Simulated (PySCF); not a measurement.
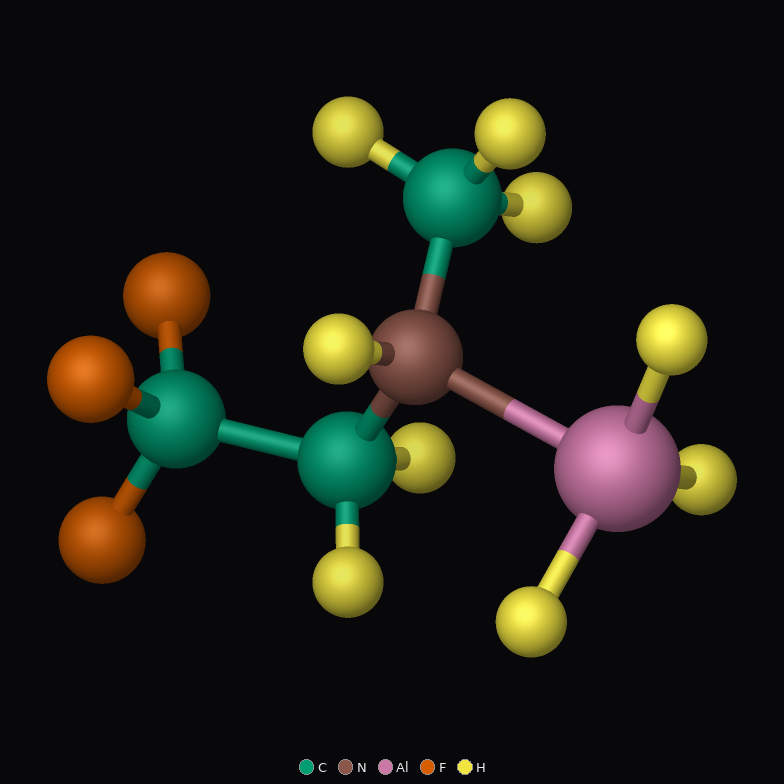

The computed structure is the end point of a GFN2-xTB optimisation. No frequency run is at hand to confirm it as a minimum. Properties computed with CAM-B3LYP/def2-SVPD, gas phase (PySCF 2.14.0). Excitations: vertical, linear response.

Computed properties:

The species is C3H9AlF3N (`C[N@H+]([AlH3-])CC(F)(F)F`).
- dipole moment: 2.60 D
- HOMO energy (Kohn–Sham orbital): −9.20 eV
- LUMO energy (Kohn–Sham orbital): 0.61 eV
- HOMO–LUMO gap: 9.81 eV
- mean static polarisability: 78.7 bohr³
- lowest vertical singlet excitation: 6.73 eV
- its oscillator strength: 0.015
- brightest of the 8 lowest singlets: 8.45 eV
- its oscillator strength: 0.15

The geometry is semi-empirical. Around Al such bond lengths and angles can be off by a tenth of an ångström or more and by several degrees, and values that hang on the shape move with them.

The TDDFT CAM-B3LYP/def2-SVPD run behind this (17 atoms in its input) took 2 min on one thread of Arm Neoverse N1, with a peak memory of 1.1 GiB. The host was shared with other jobs, which can slow a run.
